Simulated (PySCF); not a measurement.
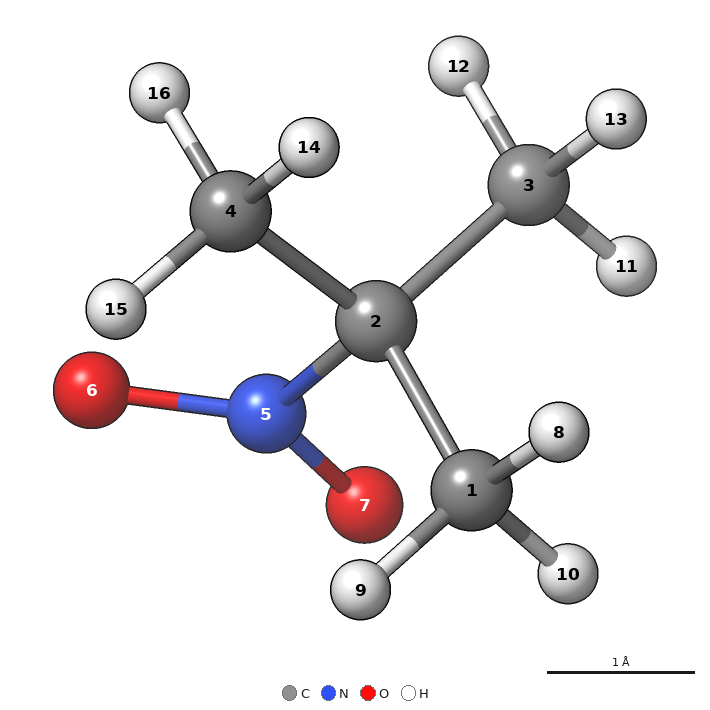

The atoms are numbered. Computed geometry: PBE0-D3(BJ)/def2-SVP optimisation. No frequency run is at hand to confirm it as a minimum.

**What is the geometry at C4?**

C4 has 4 neighbours (C2 at 1.52, H14 at 1.10, H15 at 1.10, H16 at 1.10 Å); the arrangement is tetrahedral.

**What is the geometry at N5?**

N5 has 3 neighbours (C2 at 1.54, O6 at 1.21, O7 at 1.21 Å); the arrangement is trigonal planar.

**What is the geometry at C1?**

C1 has 4 neighbours (C2 at 1.52, H8 at 1.10, H9 at 1.10, H10 at 1.10 Å); the arrangement is tetrahedral.

**What is the geometry at C2?**

C2 has 4 neighbours (C1 at 1.52, C3 at 1.52, C4 at 1.52, N5 at 1.54 Å); the arrangement is tetrahedral.

**What is the dihedral angle C3–C2–N5–O7?**

59° in size, that is gauche.

Time and hardware: the PBE0-D3(BJ)/def2-SVP geometry optimisation behind this (16 atoms in its input) took 39 s on one thread of Intel Xeon 6975P-C, with a peak memory of 0.59 GiB. The host was shared with other jobs, which can slow a run.
